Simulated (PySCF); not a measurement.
# NMR shielding calculation of C7H16N2Si

System: C7H16N2Si.
Method: GIAO PBE0/pcSseg-1 NMR shielding, non-relativistic, gas phase (PySCF 2.14.0).

The geometry comes from this level: PBE0-D3(BJ)/def2-SVP. Figures and captions count atoms from 1; the log counts them from 0 in places.

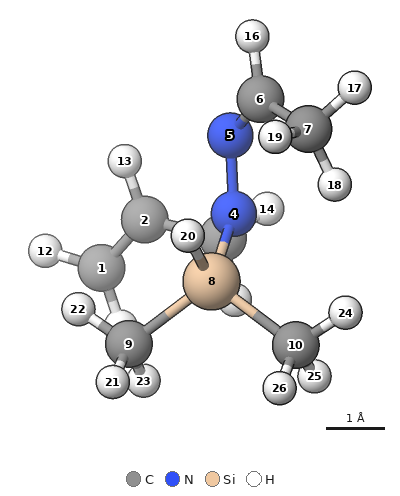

The structure as given in the input (ball-and-stick view, seen at a tilt; atoms are numbered from 1 in the order of the input). Bond lengths as drawn: C–C 1.33 to 1.50 Å, C–H 1.09 to 1.10 Å, C–N 1.28 to 1.46 Å, C–Si 1.88 Å, H–Si 1.49 Å, N–N 1.37 Å and N–Si 1.78 Å.

**The input**
```
{"job": {"kind": "nmr", "xc": "PBE0", "basis": "pcSseg-1"}, "charge": 0, "multiplicity": 1}
C      3.288171    -0.844708     1.171426
C      2.140089    -1.314216     0.683468
C      1.431384    -0.773521    -0.522880
N     -0.005755    -0.599692    -0.337459
N     -0.610001    -1.809168    -0.145723
C     -1.856286    -1.988233    -0.365098
C     -2.863199    -1.043491    -0.938717
Si    -0.579966     0.975725     0.253068
C      0.677851     1.726365     1.426038
C     -0.877137     2.186297    -1.153226
H      3.799762     0.009659     0.714017
H      3.766832    -1.295491     2.045037
H      1.640008    -2.168716     1.153088
H      1.584481    -1.460026    -1.375106
H      1.868383     0.192211    -0.826480
H     -2.195477    -3.011616    -0.156300
H     -3.541293    -1.596002    -1.606997
H     -2.372120    -0.250677    -1.522675
H     -3.488190    -0.561597    -0.170095
H     -1.842035     0.710098     1.002409
H      0.267035     2.658837     1.846308
H      0.909641     1.042419     2.255181
H      1.623617     1.976010     0.921376
H     -1.653618     1.841094    -1.851549
H      0.050966     2.334137    -1.728517
H     -1.185173     3.167575    -0.757467
```

The first line tells a small driver script what to run in PySCF; the rest is the geometry in Å.

Run as:
```bash
OMP_NUM_THREADS=1 python <driver script> task.json out
```

**What the program printed**
```
coarse grid: 21272 points
cycle   1  E = -674.5563579706  dE =  8.835e-01  |g| = 5.433e-01  |ddm| = 4.489e+00
cycle   2  E = -674.5546274692  dE =  1.731e-03  |g| = 5.518e-01  |ddm| = 9.446e-01
cycle   3  E = -674.6327503146  dE = -7.812e-02  |g| = 5.855e-02  |ddm| = 4.907e-01
cycle   4  E = -674.6330236961  dE = -2.734e-04  |g| = 4.809e-02  |ddm| = 8.133e-02
cycle   5  E = -674.6335377509  dE = -5.141e-04  |g| = 1.124e-02  |ddm| = 4.757e-02
cycle   6  E = -674.6335655199  dE = -2.777e-05  |g| = 3.375e-03  |ddm| = 1.344e-02
cycle   7  E = -674.6335681750  dE = -2.655e-06  |g| = 6.816e-04  |ddm| = 3.674e-03
final grid: 198320 points
cycle   8  E = -674.6899938827  dE = -6.476e-05  |g| = 1.010e-02  |ddm| = 4.283e-02
cycle   9  E = -674.6899829935  dE =  1.089e-05  |g| = 1.220e-02  |ddm| = 1.993e-02
cycle  10  E = -674.6900183222  dE = -3.533e-05  |g| = 2.827e-03  |ddm| = 1.227e-02
cycle  11  E = -674.6900202283  dE = -1.906e-06  |g| = 3.625e-04  |ddm| = 2.577e-03
cycle  12  E = -674.6900202506  dE = -2.234e-08  |g| = 1.702e-04  |ddm| = 3.894e-04
cycle  13  E = -674.6900202566  dE = -6.015e-09  |g| = 5.139e-05  |ddm| = 1.708e-04
cycle  14  E = -674.6900202572  dE = -5.145e-10  |g| = 1.287e-05  |ddm| = 4.329e-05
```

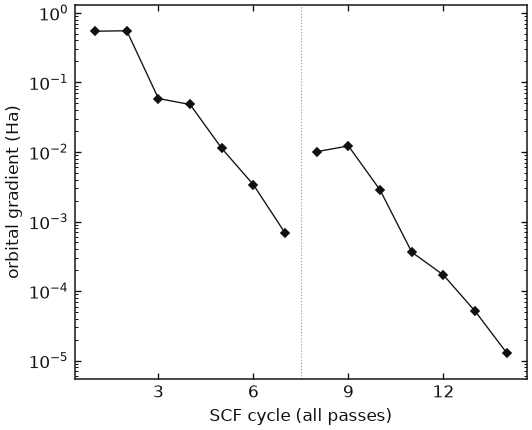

Convergence of the self-consistent field: orbital gradient against the SCF cycle. The dotted line marks the change from a coarse to the final integration grid. The first 7 cycles use a coarse grid, the final grid takes over at cycle 8, and the field converges after 14 cycles in all.

```
converged SCF energy = -674.6900202572

GIAO shielding tensors (ppm)
atom      isotropic    diamagn.    paramagn.     s11        s22        s33       span
  0 C       63.387     254.255    -190.868    -48.731     80.719    158.172    206.903
  1 C       36.044     257.813    -221.769    -90.642     36.690    162.083    252.725
  2 C      126.680     246.230    -119.550    109.309    120.627    150.104     40.795
  3 N      139.201     332.274    -193.072     58.960    158.552    200.092    141.132
  4 N     -143.479     326.529    -470.008   -462.966   -140.863    173.394    636.360
  5 C       41.236     252.249    -211.013    -65.877     65.517    124.067    189.945
  6 C      164.620     254.083     -89.463    147.780    166.961    179.119     31.339
  7 Si     356.177     884.909    -528.732    311.203    374.896    382.433     71.230
  8 C      184.253     257.370     -73.117    177.188    183.938    191.632     14.444
  9 C      183.747     257.219     -73.472    172.233    188.313    190.694     18.460
 10 H       26.053      31.264      -5.211     22.172     25.984     30.004      7.832
 11 H       25.999      27.837      -1.837     22.955     25.244     29.799      6.844
 12 H       24.318      31.926      -7.608     20.863     23.854     28.237      7.373
 13 H       27.630      31.193      -3.563     22.935     27.222     32.733      9.798
 14 H       28.058      35.147      -7.088     25.005     27.971     31.199      6.194
 15 H       24.543      29.981      -5.438     20.793     25.651     27.185      6.391
 16 H       29.698      27.970       1.728     25.691     27.324     36.078     10.387
 17 H       29.042      34.480      -5.437     24.480     29.546     33.101      8.620
 18 H       29.349      31.131      -1.783     25.326     28.492     34.228      8.902
 19 H       26.586      34.213      -7.627     22.889     26.854     30.017      7.128
 20 H       31.402      30.925       0.477     26.832     28.560     38.813     11.981
 21 H       30.767      33.604      -2.838     25.977     29.269     37.054     11.076
 22 H       30.983      34.102      -3.119     27.651     29.515     35.784      8.133
 23 H       30.757      31.968      -1.211     25.746     29.250     37.274     11.529
 24 H       30.822      32.993      -2.171     26.833     29.513     36.120      9.287
 25 H       31.303      30.439       0.865     26.882     28.450     38.578     11.696
```

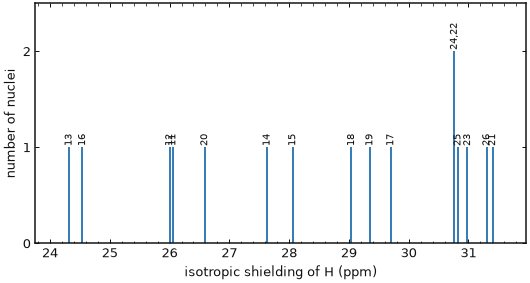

Isotropic shieldings of the hydrogen nuclei in this fixed geometry, labelled by atom number; shielding grows to the right, so chemical shift grows to the left. The least shielded is H13 (24.3 ppm), the most shielded H21 (31.4 ppm).

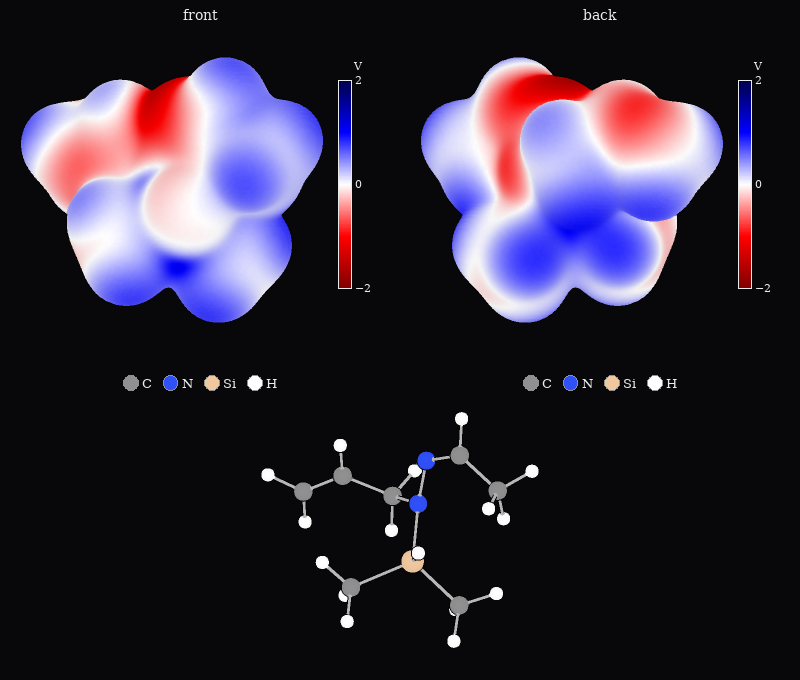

The electrostatic potential painted on the density surface at 0.002 e/bohr³, seen at a tilt and from behind; red is negative and blue positive. The bare structure is drawn below in the same view. Its dipole moment is 1.75 D.

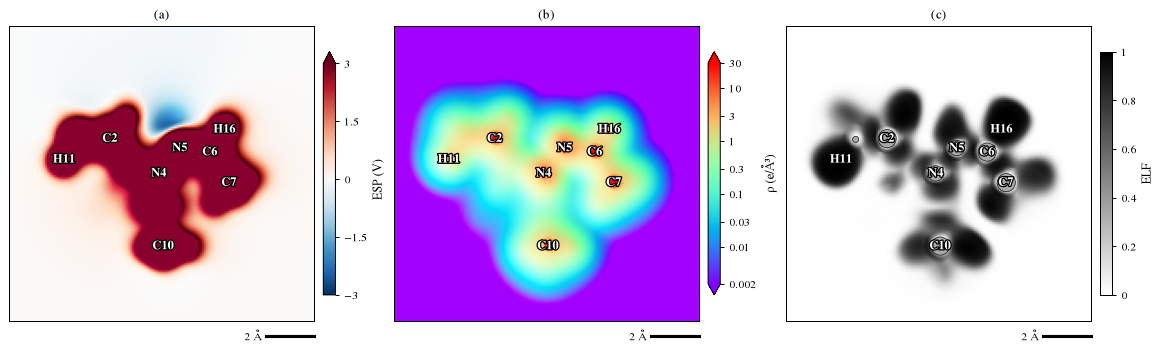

(a) molecular electrostatic potential; (b) electron density; (c) ELF on the plane of atoms C7, C6 and H16. Grey discs, where drawn, cover atomic cores. C–N (1.28 Å): ρ at the midpoint is about 2.7 e/Å³; the ELF peaks at about 0.90 between the atoms; a double or triple bond. C–H (1.10 Å): ρ is about 2 e/Å³ halfway; the ELF climbs to about 1 towards the hydrogen, as it does in any bond to H (a covalent bond by its length).

**Summary**

```tsv
quantity	value
outcome	converged
total energy	−674.690020 hartree
HOMO	−5.79 eV
LUMO	0.27 eV
dipole moment	1.75 D
isotropic shielding, C	36.0 to 184.3 ppm
isotropic shielding, N	−143.5 to 139.2 ppm
isotropic shielding, Si	356.2 ppm
isotropic shielding, H	24.3 to 31.4 ppm
hardware	1 CPU thread, shared host
wall time	66 s
peak memory	1.3 GiB
```

Hardware used: one thread of Arm Neoverse V2. The machine was shared with other jobs.
